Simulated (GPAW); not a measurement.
# Deformation density of CaGa₂

CaGa₂, hexagonal, space group P6/mmm (No. 191); a = 4.467 Å and c = 3.872 Å. The map shows the electron density less that of free, spherical, neutral atoms set at the same places, in a plane through a Ga atom and its nearest neighbour. It comes from a density by PBE in GPAW (a 450 eV cutoff and 6 × 6 × 6 k-points). The geometry is the one relaxed with PBE. Orange marks more electrons than in the free atoms, purple fewer; grey discs hide the 0.65 Å about each nucleus in or near the plane.

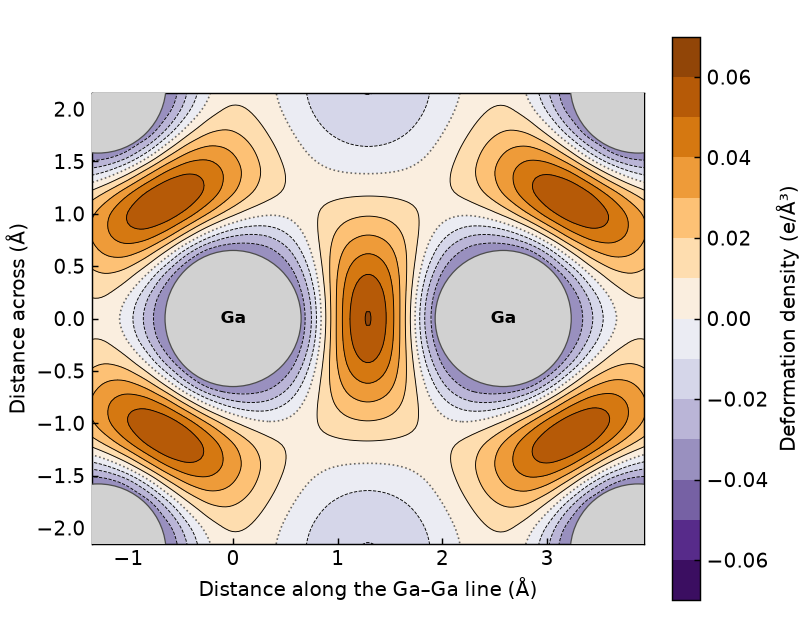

**Does electron density gather or thin out halfway between the two atoms?** It gathers: the map stands at 0.065 e/Å³ there.

**What would the map show for atoms that didn't interact?** Zero everywhere, since the free atoms' density is taken off.

Counted over the region closer to an atom than to any other, the charges are Ga −0.06 e and Ca +0.12 e (positive where electrons were lost). The structure is taken as given: this run doesn't tell whether it is the form that the compound takes at room conditions.

Values given without a source come from calculations.

Cost of the run (GPAW, SCF and density, PBE, CaGa2, 3 atoms, k-mesh 6×6×6, cutoff 450 eV): 6.3 s of wall time on 4 MPI ranks of Arm Neoverse V1, shared host.
